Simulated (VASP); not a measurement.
## Ir: a series in biaxial strain in the (111) plane

Wanted: the elastic response of Ir to biaxial strain in the (111) plane, with a fit that predicts a row left out.

Method: PBEsol; plane waves and PAW (Ir), in the first sound run; inputs show where later runs differ, in VASP 6.6.1.

### 1. The starting structure

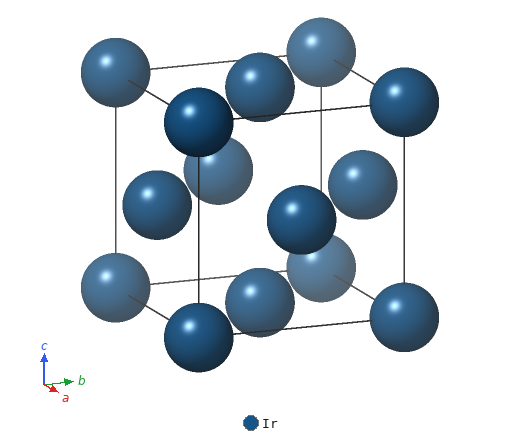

Start, viewed slightly off an axis; iridium blue. This picture shows the conventional cell, with its axes. Some periodic images of atoms are drawn too.

### 2. Relax the crystal, PBEsol

The series starts from the cell that this level prefers, so that zero strain is near zero stress.

Level: PBEsol; plane waves and PAW (Ir).

INCAR

```
SYSTEM = Ir
PREC = Accurate
ENCUT = 450
EDIFF = 1E-07
NELM = 120
ISMEAR = 1
SIGMA = 0.15
LREAL = .FALSE.
ALGO = Normal
GGA = PS
NBANDS = 10
LASPH = .TRUE.
LORBIT = 11
LWAVE = .FALSE.
LCHARG = .FALSE.
KPAR = 8
IBRION = 2
NSW = 40
ISIF = 3
EDIFFG = -0.005
POTIM = 0.4
```

POSCAR

```
Ir
1.0
    0.0000000000      1.9200000000      1.9200000000
    1.9200000000      0.0000000000      1.9200000000
    1.9200000000      1.9200000000      0.0000000000
Ir
1
Direct
    0.0000000000      0.0000000000      0.0000000000
```

KPOINTS

```
Automatic mesh
0
Gamma
26 26 26
0 0 0
```

PAW data sets: Ir (PBE family, release 64).

Run with:

```
> mpirun -np 8 vasp_std
```

The log of the run:

```text
[banner, memory and clock lines left out]
running    8 mpi-ranks, on    1 nodes
[...]
|                                                                             |
|           W    W    AA    RRRRR   N    N  II  N    N   GGGG   !!!           |
|           W    W   A  A   R    R  NN   N  II  NN   N  G    G  !!!           |
|           W    W  A    A  R    R  N N  N  II  N N  N  G       !!!           |
|           W WW W  AAAAAA  RRRRR   N  N N  II  N  N N  G  GGG   !            |
|           WW  WW  A    A  R   R   N   NN  II  N   NN  G    G                |
|           W    W  A    A  R    R  N    N  II  N    N   GGGG   !!!           |
|                                                                             |
|     For optimal performance we recommend to set                             |
|       NCORE = 2 up to number-of-cores-per-socket                            |
|     NCORE specifies how many cores store one orbital (NPAR=cpu/NCORE).      |
|     This setting can greatly improve the performance of VASP for DFT.       |
[...]
DAV:   6    -0.981721467507E+01   -0.12792E-05   -0.60664E-07 12378   0.449E-03    0.202E-04
DAV:   7    -0.981721466853E+01    0.65401E-08   -0.10255E-08  5884   0.849E-04
   2 F= -.98172147E+01 E0= -.98171977E+01  d E =0.369888E-02
 trial-energy change:    0.003699  1 .order    0.003786   -0.003701    0.011272
 step:   0.2538(harm=  0.2472)  dis= 0.00000  next Energy=    -9.821385 (dE=-0.471E-03)
[...]
N       E                     dE             d eps       ncg     rms          rms(c)
DAV:   1    -0.983297977999E+01   -0.15765E-01   -0.39138E-01 11092   0.892E+00    0.104E+00
DAV:   2    -0.982258105908E+01    0.10399E-01   -0.23722E-02 11222   0.188E+00    0.389E-01
DAV:   3    -0.982139147055E+01    0.11896E-02   -0.46710E-03 12350   0.743E-01    0.113E-01
DAV:   4    -0.982138734283E+01    0.41277E-05   -0.10947E-04 11952   0.969E-02    0.130E-02
DAV:   5    -0.982138923611E+01   -0.18933E-05   -0.33662E-06 13742   0.106E-02    0.330E-03
DAV:   6    -0.982138943985E+01   -0.20373E-06   -0.54185E-08  8872   0.193E-03    0.134E-04
DAV:   7    -0.982138943786E+01    0.19913E-08   -0.16470E-09  5366   0.443E-04
   3 F= -.98213894E+01 E0= -.98213857E+01  d E =-.475893E-03
[...]
reached required accuracy - stopping structural energy minimisation
```

Elapsed: 12 s, on 8 MPI ranks of Intel Xeon 6975P-C (Granite Rapids), shared host; peak memory 1.4 GiB.

Lines that name or quote the potential files are left out of all logs, and their timing lines are given in words.

OUTCAR, selected parts (step 2):

```text
  Total       -0.0000283     -0.0000283     -0.0000283     -0.0000000      0.0000000      0.0000000
  in kB       -0.0032239     -0.0032239     -0.0032239     -0.0000000      0.0000000      0.0000000
  external PRESSURE =      -0.0032239 kB  Pullay stress =       0.0000000 kB

 POSITION                                       TOTAL-FORCE (eV/Angst)
 -----------------------------------------------------------------------------------
      0.00000      0.00000      0.00000         0.000000      0.000000      0.000000
 -----------------------------------------------------------------------------------
    total drift:                                0.000000      0.000000     -0.000000

  FREE ENERGIE OF THE ION-ELECTRON SYSTEM (eV)
  ---------------------------------------------------
  free  energy   TOTEN  =        -9.8213894379 eV

  energy  without entropy=       -9.8213780887  energy(sigma->0) =       -9.82138565

 reached required accuracy - stopping structural energy minimisation

[... 3 further parts left out ...]
[key lines of the parts left out:]
E-fermi :  10.3099
```

Numbers from this step:

* energy(sigma→0) of the program: -9.8214 eV
* stress, compression positive: 0.00 along [111], 0.00 across it (mean), GPa
* volume: 14.082 Å³
* ionic steps: 3

### 3. Strain along the normal, PBEsol

One member in full: the plane is strained by -2 %, and the strain along the normal is moved by secant steps until the normal stress is under 0.012 GPa or five steps are spent; the atoms relax at each step.

This step took 4 runs, each at a new trial strain with the atoms of the one before; the last is shown.

Level: PBEsol; plane waves and PAW (Ir).

INCAR, as its differences from that of step 2:

```diff
@@ -15,7 +15,7 @@
 LCHARG = .FALSE.
-KPAR = 8
-IBRION = 2
-NSW = 40
-ISIF = 3
-EDIFFG = -0.005
-POTIM = 0.4
+KPAR = 2
+IBRION = 1
+NSW = 25
+ISIF = 2
+EDIFFG = -0.004
+POTIM = 0.3
```

POSCAR

```
Ir
1.0
    0.0390411390      1.9173465780      1.9173465780
    1.9173465780      0.0390411390      1.9173465780
    1.9173465780      1.9173465780      0.0390411390
Ir
1
Direct
    0.0000000000      0.0000000000      0.0000000000
```

KPOINTS is that of step 2.

Run with:

```
> mpirun -np 2 vasp_std
```

The log of the run:

```text
[banner, memory and clock lines left out]
running    2 mpi-ranks, on    1 nodes
[...]
[... a notice as in an earlier step ...]

 LDA part: xc-table for (Slater+PW92), standard interpolation
 POSCAR, INCAR and KPOINTS ok, starting setup
[...]
entering main loop
       N       E                     dE             d eps       ncg     rms          rms(c)
DAV:   1     0.424162519652E+02    0.42416E+02   -0.40306E+03 33936   0.728E+02
DAV:   2    -0.962654159703E+01   -0.52043E+02   -0.49169E+02 34076   0.187E+02
DAV:   3    -0.103943180339E+02   -0.76778E+00   -0.76577E+00 38482   0.274E+01
DAV:   4    -0.104010412771E+02   -0.67232E-02   -0.67221E-02 37350   0.241E+00
[...]
DAV:  10    -0.978816263190E+01    0.16924E-04   -0.20697E-05 48438   0.518E-02    0.189E-02
DAV:  11    -0.978816450116E+01   -0.18693E-05   -0.14637E-06 36952   0.807E-03    0.233E-03
DAV:  12    -0.978816451030E+01   -0.91305E-08   -0.22961E-08 22480   0.149E-03
   1 F= -.97881645E+01 E0= -.97882479E+01  d E =-.978816E+01
 BRION: g(F)=  0.581E-63 g(S)=  0.000E+00
 reached required accuracy - stopping structural energy minimisation
```

The job ended after 38 s (2 MPI ranks; peak memory 0.57 GiB; 66 s of CPU time).

Parts of OUTCAR (step 3):

```text
  Total        1.1226709      1.1226709      1.1226709     -0.5614524     -0.5614524     -0.5614524
  in kB      131.6136108    131.6136108    131.6136108    -65.8205093    -65.8205093    -65.8205093
  external PRESSURE =     131.6136108 kB  Pullay stress =       0.0000000 kB

 POSITION                                       TOTAL-FORCE (eV/Angst)
 -----------------------------------------------------------------------------------
      0.00000      0.00000      0.00000         0.000000     -0.000000      0.000000
 -----------------------------------------------------------------------------------
    total drift:                                0.000000      0.000000      0.000000

  FREE ENERGIE OF THE ION-ELECTRON SYSTEM (eV)
  ---------------------------------------------------
  free  energy   TOTEN  =        -9.7881645103 eV

  energy  without entropy=       -9.7884148266  energy(sigma->0) =       -9.78824795

[... 1 part as in an earlier step ...]

[... 3 further parts left out ...]
[key lines of the parts left out:]
E-fermi :  10.8364
```

Numbers from this step:

| Item | Value |
| --- | --- |
| energy(sigma→0) of the program | -9.7882 eV |
| stress, compression positive | 0.00 along [111], 19.74 across it (mean), GPa |
| ionic steps | 1 |

### 4. The table

The other members went through these steps as far as the tables show, with the same cutoff and, step by step, the same mesh; 30 runs are not shown. The session took 0.67 core hours (wall time by ranks) on a shared machine.

```csv
in-plane strain (%),strain along the normal (%),"in-plane stress, tension positive (GPa)",energy above the unstrained row (meV/atom)
-2.000,1.055,-19.743,33.097
-1.500,0.790,-14.318,18.265
-1.000,0.526,-9.235,7.995
-0.500,0.263,?,?
0,0.000,-0.001,0.000
0.500,-0.258,4.195,1.802
1.000,-0.514,8.129,7.182
1.500,-0.767,11.821,15.931
2.000,-1.016,15.276,27.877
```

### 5. Stress from the known rows

A least-squares parabola through the 8 rows shown, with e the strain in %: stress = − 0.5556 e² + 8.731 e − 0.005787 (GPa), r.m.s. residual 0.038 GPa.

For the withheld row, e = -0.5, the fit gives -4.510 GPa.

### 6. Checking the prediction

The calculation gives -4.468 GPa, so the prediction is 0.042 GPa too low, within twice the residual of the fit.

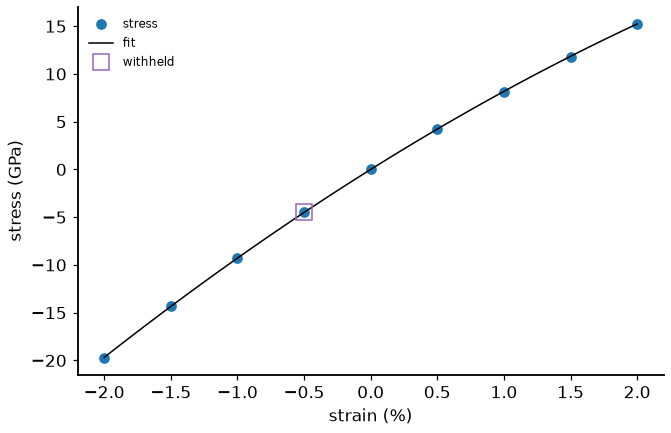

The rows, the fit and the withheld row.

Slopes at zero strain, from cubics through all rows: strain ratio -0.521, stress over strain 866 GPa.

### 7. What came out

| Item | Value |
| --- | --- |
| error of the predicted stress | -0.042 GPa |
| ratio of normal to in-plane strain | -0.521 |
| biaxial modulus | 866 GPa |

What this shows: As a check, the curvature of the energy gives 861 GPa for the same modulus (energy per volume = M × strain²), 1 % from the slope of the stress. These are static values: temperature and zero-point motion are left out. In a metal the slopes also depend on mesh and smearing, which were held through the series.

[Lines on the potential files, build, host, timing and source positions are cut from VASP's logs without a mark.]

[Logs are printed without paths, hosts, clocks, repeated set-up lines and the standing remarks that a program may print on its own settings, such as how far it seeks lower states.]

[Hosts, paths, dates, database ids (printed as entryN), source tags and the programs' standing remarks are cut or masked in the printed files.]

[In band tables of VASP the shares of atoms and orbitals are scaled to a sum of 1 inside the atoms' spheres.]
